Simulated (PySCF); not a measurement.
Run report: CH₆Cl₂OSi₃, NMR shielding calculation

- system: CH₆Cl₂OSi₃
- method: GIAO PW91/pcSseg-1 NMR shielding, non-relativistic, IEF-PCM acetonitrile (PySCF 2.14.0)

The geometry comes from this level: GFN2-xTB. Figures and captions count atoms from 1; the log counts them from 0 in places.

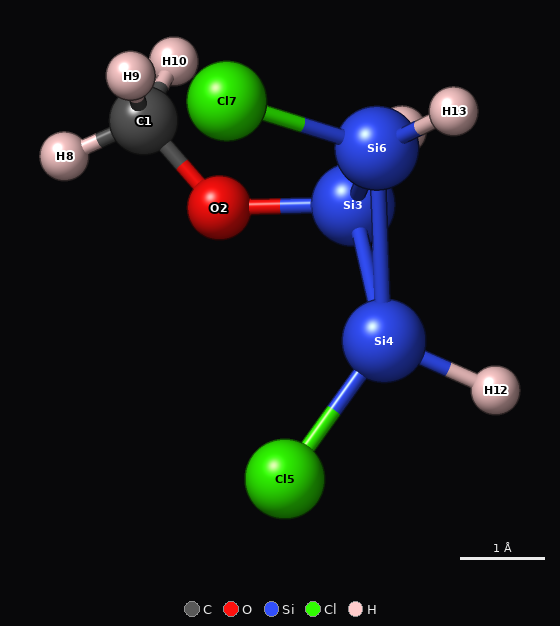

Figure 1. The structure (ball-and-stick view, seen at a tilt; atoms are numbered from 1 in the order of the input). Bond lengths as drawn: Cl–Si 2.04 to 2.08 Å, C–H 1.09 Å, C–O 1.39 Å, H–Si 1.47 to 1.48 Å, O–Si 1.63 Å and Si–Si 2.35 to 2.43 Å.

Input file:
```
{"job": {"xc": "PW91", "basis": "pcSseg-1", "solvent": "acetonitrile", "scf": {"guess": "atom"}, "kind": "nmr", "pop": false}, "charge": 0, "multiplicity": 1}
C      1.644336    -0.031899    -1.621440
O      0.869612    -0.767506    -0.726326
Si     0.560015    -0.514327     0.851547
Si    -1.734813    -0.945701     1.132412
Cl    -2.762119    -2.248086    -0.059622
Si    -1.011390     1.331733     1.006564
Cl    -1.358911     2.231621    -0.830783
H      1.727033    -0.600419    -2.548107
H      1.163809     0.926770    -1.828127
H      2.644117     0.154254    -1.222115
H      1.888094    -0.329126     1.489121
H     -1.935769    -1.521706     2.474549
H     -1.698402     2.314879     1.864599
```

The first line tells a small driver script what to run in PySCF; the rest is the geometry in Å.

Hardware: 1 CPU thread, shared host.

Command:
```bash
OMP_NUM_THREADS=1 python <driver script> task.json out
```

Log:
```
final grid: 113920 points
cycle   1  E = -1905.4277480670  dE =  1.346e+00  |g| = 1.146e+00  |ddm| = 3.908e+00
cycle   2  E = -1902.5371513888  dE =  2.891e+00  |g| = 3.172e+00  |ddm| = 5.693e+00
cycle   3  E = -1905.6115658544  dE = -3.074e+00  |g| = 6.282e-01  |ddm| = 5.475e+00
cycle   4  E = -1905.7001657234  dE = -8.860e-02  |g| = 2.293e-01  |ddm| = 9.968e-01
cycle   5  E = -1905.7114399538  dE = -1.127e-02  |g| = 8.752e-02  |ddm| = 3.289e-01
cycle   6  E = -1905.7132597916  dE = -1.820e-03  |g| = 2.078e-02  |ddm| = 1.111e-01
cycle   7  E = -1905.7133565827  dE = -9.679e-05  |g| = 5.317e-03  |ddm| = 3.493e-02
cycle   8  E = -1905.7133642605  dE = -7.678e-06  |g| = 1.613e-03  |ddm| = 9.994e-03
cycle   9  E = -1905.7133650085  dE = -7.480e-07  |g| = 5.454e-04  |ddm| = 2.766e-03
cycle  10  E = -1905.7133650864  dE = -7.788e-08  |g| = 1.876e-04  |ddm| = 1.241e-03
cycle  11  E = -1905.7133650982  dE = -1.180e-08  |g| = 3.313e-05  |ddm| = 3.553e-04
cycle  12  E = -1905.7133650985  dE = -2.783e-10  |g| = 1.117e-05  |ddm| = 7.029e-05
converged SCF energy = -1905.7133650985

GIAO shielding tensors (ppm)
atom      isotropic    diamagn.    paramagn.     s11        s22        s33       span
  0 C      123.359     243.369    -120.009     93.906     96.377    179.795     85.889
  1 O      305.301     397.749     -92.448    209.653    305.112    401.137    191.484
  2 Si     356.255     879.405    -523.151    236.083    337.691    494.989    258.906
  3 Si     378.221     878.349    -500.129    227.763    383.925    522.973    295.210
  4 Cl    1005.632    1148.802    -143.169    971.415   1010.786   1034.697     63.282
  5 Si     338.572     878.554    -539.983    214.351    352.659    448.706    234.355
  6 Cl    1036.417    1149.822    -113.405    953.550   1041.446   1114.255    160.705
  7 H       27.458      27.674      -0.216     23.538     24.967     33.869     10.331
  8 H       27.297      29.912      -2.615     21.068     28.601     32.222     11.154
  9 H       27.755      27.899      -0.143     24.412     25.186     33.668      9.255
 10 H       24.862      28.149      -3.287     21.549     22.698     30.340      8.791
 11 H       25.398      28.530      -3.132     21.900     23.371     30.922      9.022
 12 H       24.677      27.965      -3.289     20.328     23.146     30.556     10.228
```

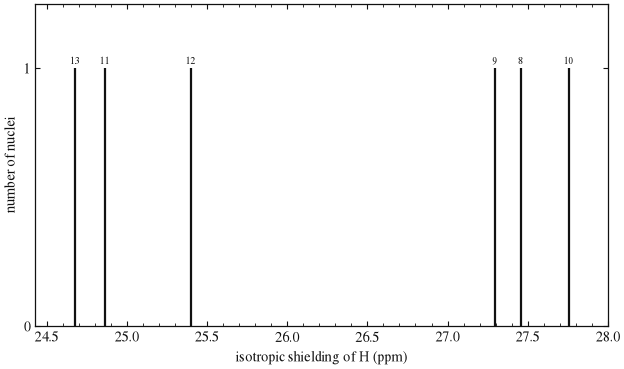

Figure 2. Isotropic shieldings of the hydrogen nuclei in this fixed geometry, labelled by atom number; shielding grows to the right, so chemical shift grows to the left. The least shielded is H13 (24.7 ppm), the most shielded H10 (27.8 ppm).

Results in brief:

```tsv
quantity	value
outcome	converged
total energy	−1905.713365 hartree
HOMO	−5.82 eV
LUMO	−3.02 eV
dipole moment	3.72 D
isotropic shielding, C	123.4 ppm
isotropic shielding, O	305.3 ppm
isotropic shielding, Si	338.6 to 378.2 ppm
isotropic shielding, Cl	1005.6 to 1036.4 ppm
isotropic shielding, H	24.7 to 27.8 ppm
wall time	61 s
peak memory	0.99 GiB
```

Hardware used: one thread of Intel Xeon at 2.5 GHz. The machine was shared with other jobs.
